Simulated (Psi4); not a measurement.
# Energy and gradient calculation of GaHSF2

The run: energy and gradient calculation of GaHSF2, SMILES [F][Ga]([F])[SH]. Method and program: HF/cc-pVTZ, RHF (Psi4 1.11).

The geometry comes from this level: PBE0-D4/def2-TZVP.

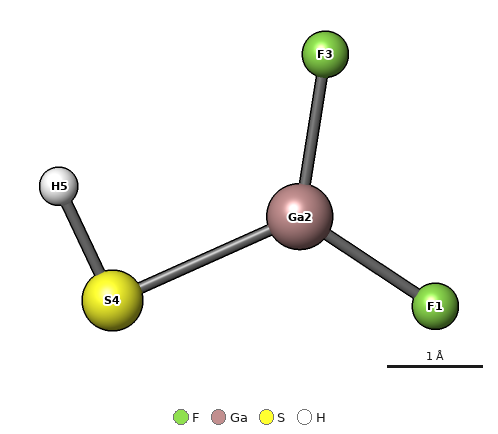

Figure 1. The structure as given in the input (ball-and-stick view, seen on its broad side; atoms are numbered from 1 in the order of the input). Sticks mark near contacts.

Results in brief

| quantity | value |
| --- | --- |
| outcome | converged |
| total energy | −2520.504336 hartree |
| basis functions | 151 |
| largest force | 0.829 eV/Å |
| HOMO | −11.46 eV |
| LUMO | 1.50 eV |
| dipole moment | 2.27 D |
| hardware | 1 thread of AMD EPYC (Zen 3), 16 GiB of memory available, shared host |
| wall time | 14 s |
| peak memory | 0.68 GiB |

Input file (run.py)
```python
import psi4

psi4.set_memory(1600000000)
psi4.set_num_threads(1)
psi4.set_output_file('psi4.out', False)

molecule = psi4.geometry("""
0 1
F     -0.326400    -1.486100     1.658600
Ga     0.142700    -0.389000     0.397700
F      1.855700    -0.271200     0.121400
S     -1.298500     0.749200    -0.745600
H     -0.323600     1.323500    -1.473600
symmetry c1
""")

psi4.set_options({
    'basis': 'cc-pVTZ',
    'reference': 'rhf',
    'scf_type': 'df',
    'damping_percentage': 30,
})

E, wfn = psi4.gradient('scf', return_wfn=True)
print('gradient / Eh bohr^-1')
print(E.np.round(6))
print(f'energy = {wfn.energy():.10f} Eh')
```

Command:
```bash
python run.py
```

What the program printed
```
Psi4 1.11 release

gradient() will perform analytic gradient computation.

   => Loading Basis Set <=

    Name: CC-PVTZ
    Role: ORBITAL
    Keyword: BASIS

         ---------------------------------------------------------
                                   SCF
                              RHF Reference
                        1 Threads,   1525 MiB Core
         ---------------------------------------------------------

  ==> Geometry <==

    Molecular point group: c1
    Full point group: C1

    Geometry (in Angstrom), charge = 0, multiplicity = 1:

       Center              X                  Y                   Z               Mass
    ------------   -----------------  -----------------  -----------------  -----------------
         F           -0.305300062323    -1.236564318341     1.401954061179    18.998403162730
         GA           0.163799937677    -0.139464318341     0.141054061179    68.925573500000
         F            1.876799937677    -0.021664318341    -0.135245938821    18.998403162730
         S           -1.277400062323     0.998735681659    -1.002245938821    31.972071174400
         H           -0.302500062323     1.573035681659    -1.730245938821     1.007825032230

  Running in c1 symmetry.

  Rotational constants: A =      0.20203  B =      0.09453  C =      0.06440 [cm^-1]
  Rotational constants: A =   6056.78970  B =   2833.79536  C =   1930.54842 [MHz]
  Nuclear repulsion =  365.687830020278000

  Charge       = 0
  Multiplicity = 1
  Electrons    = 66
  Nalpha       = 33
  Nbeta        = 33

  ==> Algorithm <==

  SCF Algorithm Type is DF.
  DIIS enabled.
  MOM disabled.
  Fractional occupation disabled.
  Guess Type is SAD.
  Energy threshold   = 1.00e-08
  Density threshold  = 1.00e-08
  Integral threshold = 1.00e-12

  ==> Primary Basis <==

  Basis Set: CC-PVTZ
    Blend: CC-PVTZ
    Number of shells: 53
    Number of basis functions: 151
    Number of Cartesian functions: 173
    Spherical Harmonics?: true
    Max angular momentum: 3

   => Loading Basis Set <=

    Name: (CC-PVTZ AUX)
    Role: JKFIT
    Keyword: DF_BASIS_SCF

  ==> Integral Setup <==

  DFHelper Memory: AOs need 0.091 GiB; user supplied 1.118 GiB.
  SCF_SUBTYPE=INCORE selected. In-core MEM_DF algorithm will be used.
  Using in-core AOs.

  ==> MemDFJK: Density-Fitted J/K Matrices <==

    J tasked:                   Yes
    K tasked:                   Yes
    wK tasked:                   No
    Memory [MiB]:              1144
    Algorithm:                 Core
    Schwarz Cutoff:           1E-12
    Mask sparsity (%):       3.3507
    Fitting Condition:        1E-10

   => Auxiliary Basis Set <=

  Basis Set: (CC-PVTZ AUX)
    Blend: CC-PVTZ-JKFIT
    Number of shells: 148
    Number of basis functions: 516
    Number of Cartesian functions: 641
    Spherical Harmonics?: true
    Max angular momentum: 4

  Minimum eigenvalue in the overlap matrix is 2.2678172182E-03.
  Reciprocal condition number of the overlap matrix is 4.7109471498E-04.
    Using symmetric orthogonalization.

  ==> Pre-Iterations <==

  SCF Guess: Superposition of Atomic Densities via on-the-fly atomic UHF (no occupation information).

   -------------------------
    Irrep   Nso     Nmo
   -------------------------
     A        151     151
   -------------------------
    Total     151     151
   -------------------------

  ==> Iterations <==

                           Total Energy        Delta E     RMS |[F,P]|

   @DF-RHF iter SAD: -2515.76401364346384   -2.51576e+03   0.00000e+00
   @DF-RHF iter   1: -2519.43927039409391   -3.67526e+00   1.25506e-02 DIIS/ADIIS
   @DF-RHF iter   2: -2520.05373885410063   -6.14468e-01   9.64135e-03 DIIS/ADIIS/DAMP=30%
   @DF-RHF iter   3: -2517.11605676780982    2.93768e+00   1.35720e-03 DIIS/ADIIS/DAMP=30%
   @DF-RHF iter   4: -2519.99978351701702   -2.88373e+00   1.43046e-03 DIIS/ADIIS/DAMP=30%
   @DF-RHF iter   5: -2520.16303167044953   -1.63248e-01   6.91813e-04 DIIS/ADIIS/DAMP=30%
   @DF-RHF iter   6: -2520.27203487409224   -1.09003e-01   2.65819e-04 DIIS/ADIIS/DAMP=30%
   @DF-RHF iter   7: -2520.42497256374918   -1.52938e-01   1.34398e-04 DIIS/ADIIS/DAMP=30%
   @DF-RHF iter   8: -2520.46474736289611   -3.97748e-02   6.21519e-05 DIIS/DAMP=30%
   @DF-RHF iter   9: -2520.48498014356755   -2.02328e-02   2.56494e-05 DIIS/DAMP=30%
   @DF-RHF iter  10: -2520.49680764848790   -1.18275e-02   1.30338e-05 DIIS/DAMP=30%
   @DF-RHF iter  11: -2520.50052023586886   -3.71259e-03   5.68150e-06 DIIS/DAMP=30%
   @DF-RHF iter  12: -2520.50231041465031   -1.79018e-03   1.78213e-06 DIIS/DAMP=30%
   @DF-RHF iter  13: -2520.50372229877939   -1.41188e-03   8.77979e-07 DIIS/DAMP=30%
   @DF-RHF iter  14: -2520.50409983843338   -3.77540e-04   4.49728e-07 DIIS/DAMP=30%
   @DF-RHF iter  15: -2520.50419838184052   -9.85434e-05   1.58866e-07 DIIS/DAMP=30%
   @DF-RHF iter  16: -2520.50430639241495   -1.08011e-04   1.11182e-07 DIIS/DAMP=30%
   @DF-RHF iter  17: -2520.50427296411544    3.34283e-05   6.88279e-08 DIIS/DAMP=30%
   @DF-RHF iter  18: -2520.50434275037742   -6.97863e-05   2.67158e-08 DIIS/DAMP=30%
   @DF-RHF iter  19: -2520.50434577843771   -3.02806e-06   7.12274e-09 DIIS/DAMP=30%
   @DF-RHF iter  20: -2520.50434281133403    2.96710e-06   1.47883e-08 DIIS/DAMP=30%
   @DF-RHF iter  21: -2520.50433730935129    5.50198e-06   1.50914e-08 DIIS/DAMP=30%
   @DF-RHF iter  22: -2520.50433472741861    2.58193e-06   1.02396e-08 DIIS/DAMP=30%
   @DF-RHF iter  23: -2520.50433533457226   -6.07154e-07   8.29232e-09 DIIS/DAMP=30%
   @DF-RHF iter  24: -2520.50433502696160    3.07611e-07   5.09389e-09 DIIS/DAMP=30%
   @DF-RHF iter  25: -2520.50433584271968   -8.15758e-07   4.53055e-09 DIIS/DAMP=30%
   @DF-RHF iter  26: -2520.50433558194754    2.60772e-07   2.66161e-09 DIIS/DAMP=30%
   @DF-RHF iter  27: -2520.50433617129283   -5.89345e-07   2.83798e-09 DIIS/DAMP=30%
   @DF-RHF iter  28: -2520.50433588222768    2.89065e-07   1.86549e-09 DIIS/DAMP=30%
   @DF-RHF iter  29: -2520.50433601697432   -1.34747e-07   1.46429e-09 DIIS/DAMP=30%
   @DF-RHF iter  30: -2520.50433563894558    3.78029e-07   3.33490e-10 DIIS/DAMP=30%
   @DF-RHF iter  31: -2520.50433620713102   -5.68185e-07   2.50819e-10 DIIS/DAMP=30%
   @DF-RHF iter  32: -2520.50433607803825    1.29093e-07   1.55154e-10 DIIS/DAMP=30%
   @DF-RHF iter  33: -2520.50433624416337   -1.66125e-07   7.66921e-11 DIIS/DAMP=30%
   @DF-RHF iter  34: -2520.50433622101218    2.31512e-08   9.16625e-11 DIIS/DAMP=30%
   @DF-RHF iter  35: -2520.50433620832837    1.26838e-08   1.17424e-10 DIIS/DAMP=30%
   @DF-RHF iter  36: -2520.50433619468367    1.36447e-08   9.03718e-11 DIIS/DAMP=30%
   @DF-RHF iter  37: -2520.50433619742853   -2.74486e-09   7.67720e-11 DIIS/DAMP=30%
  Energy and wave function converged.

  ==> Post-Iterations <==

    Orbital Energies [Eh]
    ---------------------

    Doubly Occupied:

       1A   -378.870079     2A    -91.990192     3A    -48.218904
       4A    -42.548958     5A    -42.545015     6A    -42.544838
       7A    -26.263965     8A    -26.262718     9A     -8.993183
      10A     -6.674108    11A     -6.673524    12A     -6.672483
      13A     -6.459142    14A     -4.557204    15A     -4.550901
      16A     -4.550459    17A     -1.549599    18A     -1.545158
      19A     -1.269770    20A     -1.269302    21A     -1.268616
      22A     -1.263466    23A     -1.256278    24A     -0.990004
      25A     -0.697244    26A     -0.645322    27A     -0.634052
      28A     -0.630933    29A     -0.616014    30A     -0.610077
      31A     -0.572604    32A     -0.483100    33A     -0.421107

    Virtual:

      34A      0.055029    35A      0.071707    36A      0.118438
      37A      0.146842    38A      0.171732    39A      0.209858
      40A      0.265561    41A      0.299460    42A      0.311378
      43A      0.313539    44A      0.354475    45A      0.361752
      46A      0.386691    47A      0.429573    48A      0.440214
      49A      0.523977    50A      0.527055    51A      0.550613
      52A      0.588806    53A      0.634554    54A      0.666429
      55A      0.699304    56A      0.819780    57A      0.888761
      58A      0.924575    59A      0.943989    60A      0.987858
      61A      1.053361    62A      1.069294    63A      1.072052
      64A      1.102205    65A      1.112566    66A      1.121638
      67A      1.126338    68A      1.162102    69A      1.177121
      70A      1.185474    71A      1.187428    72A      1.231916
      73A      1.267922    74A      1.329314    75A      1.339780
      76A      1.400431    77A      1.435054    78A      1.486500
      79A      1.785493    80A      1.806378    81A      1.830418
      82A      1.878820    83A      1.904048    84A      1.921769
      85A      1.963261    86A      1.974781    87A      2.077443
      88A      2.121777    89A      2.125205    90A      2.156359
      91A      2.175136    92A      2.258089    93A      2.276348
      94A      2.310896    95A      2.352171    96A      2.379134
      97A      2.418747    98A      2.475483    99A      2.510063
     100A      2.569854   101A      2.620369   102A      2.672033
     103A      2.681355   104A      2.751267   105A      2.777570
     106A      2.884411   107A      3.096802   108A      3.138358
     109A      3.228517   110A      3.238676   111A      3.553442
     112A      3.586770   113A      3.933698   114A      4.056937
     115A      4.226386   116A      4.260858   117A      4.321973
     118A      4.619656   119A      5.211564   120A      5.224233
     121A      5.281528   122A      5.335104   123A      5.451895
     124A      5.477091   125A      5.811360   126A      7.409864
     127A      7.417662   128A      7.419419   129A      7.423035
     130A      7.424304   131A      7.428777   132A      7.429241
     133A      7.433594   134A      7.437807   135A      7.442628
     136A      7.443433   137A      7.445551   138A      7.472521
     139A      7.474087   140A      8.908487   141A      8.930996
     142A      8.949072   143A      8.959234   144A      9.119067
     145A      9.123127   146A      9.163173   147A      9.234240
     148A      9.247825   149A      9.359124   150A     11.770145
     151A     11.811797

    Final Occupation by Irrep:
              A
    DOCC [    33 ]
    NA   [    33 ]
    NB   [    33 ]

  @DF-RHF Final Energy: -2520.50433619742853

   => Energetics <=

    Nuclear Repulsion Energy =            365.6878300202779997
    One-Electron Energy =               -4244.1876941264226843
    Two-Electron Energy =                1357.9955279087164399
    Total Energy =                      -2520.5043361974285290

Computation Completed

Properties will be evaluated at   0.000000,   0.000000,   0.000000 [a0]

Properties computed using the SCF density matrix

 Multipole Moments:

 ------------------------------------------------------------------------------------
     Multipole            Electronic (a.u.)      Nuclear  (a.u.)        Total (a.u.)
 ------------------------------------------------------------------------------------

 L = 1.  Multiply by 2.5417464519 to convert [e a0] to [Debye]
 Dipole X            :          2.5591485           -2.8716356           -0.3124871
 Dipole Y            :         -3.0285114            3.6005991            0.5720877
 Dipole Z            :          3.1541508           -3.7664735           -0.6123227
 Magnitude           :                                                    0.8943554

 ------------------------------------------------------------------------------------

	total time  =          8 seconds =       0.13 minutes

         ------------------------------------------------------------
                                   SCF GRAD
         ------------------------------------------------------------

  ==> Geometry <==

    Molecular point group: c1
    Full point group: C1

    Geometry (in Angstrom), charge = 0, multiplicity = 1:

       Center              X                  Y                   Z               Mass
    ------------   -----------------  -----------------  -----------------  -----------------
         F           -0.305300062323    -1.236564318341     1.401954061179    18.998403162730
         GA           0.163799937677    -0.139464318341     0.141054061179    68.925573500000
         F            1.876799937677    -0.021664318341    -0.135245938821    18.998403162730
         S           -1.277400062323     0.998735681659    -1.002245938821    31.972071174400
         H           -0.302500062323     1.573035681659    -1.730245938821     1.007825032230

  Nuclear repulsion =  365.687830020278000

  ==> Basis Set <==

  Basis Set: CC-PVTZ
    Blend: CC-PVTZ
    Number of shells: 53
    Number of basis functions: 151
    Number of Cartesian functions: 173
    Spherical Harmonics?: true
    Max angular momentum: 3

  ==> DFJKGrad: Density-Fitted SCF Gradients <==

    Gradient:                    1
    J tasked:                  Yes
    K tasked:                  Yes
    wK tasked:                  No
    Integrals threads:           1
    Memory [MiB]:             1144
    Schwarz Cutoff:          1E-12
    Fitting Condition:       1E-10

   => Auxiliary Basis Set <=

  Basis Set: (CC-PVTZ AUX)
    Blend: CC-PVTZ-JKFIT
    Number of shells: 148
    Number of basis functions: 516
    Number of Cartesian functions: 641
    Spherical Harmonics?: true
    Max angular momentum: 4

  -Total Gradient:
     Atom            X                  Y                   Z
    ------   -----------------  -----------------  -----------------
       1       -0.003160703467    -0.006231296374     0.007202361539
       2       -0.009587437152     0.009037095811    -0.009286138551
       3        0.010414261861     0.000825550094    -0.001775059198
       4       -0.003977105473    -0.005071966833     0.006058911178
       5        0.006310984256     0.001440617301    -0.002200074995

	total time  =          5 seconds =       0.08 minutes
```

Standard output
```
gradient / Eh bohr^-1
[[-0.003161 -0.006231  0.007202]
 [-0.009587  0.009037 -0.009286]
 [ 0.010414  0.000826 -0.001775]
 [-0.003977 -0.005072  0.006059]
 [ 0.006311  0.001441 -0.0022  ]]
energy = -2520.5043361974 Eh
```

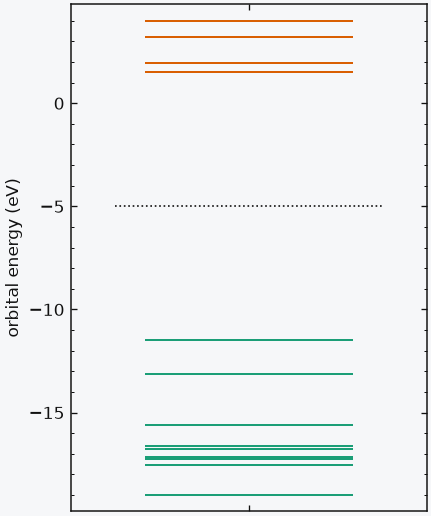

Figure 2. Orbital energies near the frontier; the dotted line parts filled from empty levels, and levels within 0.02 eV of each other stand side by side. Highest filled −11.46 eV, lowest empty 1.50 eV, 12.96 eV apart.
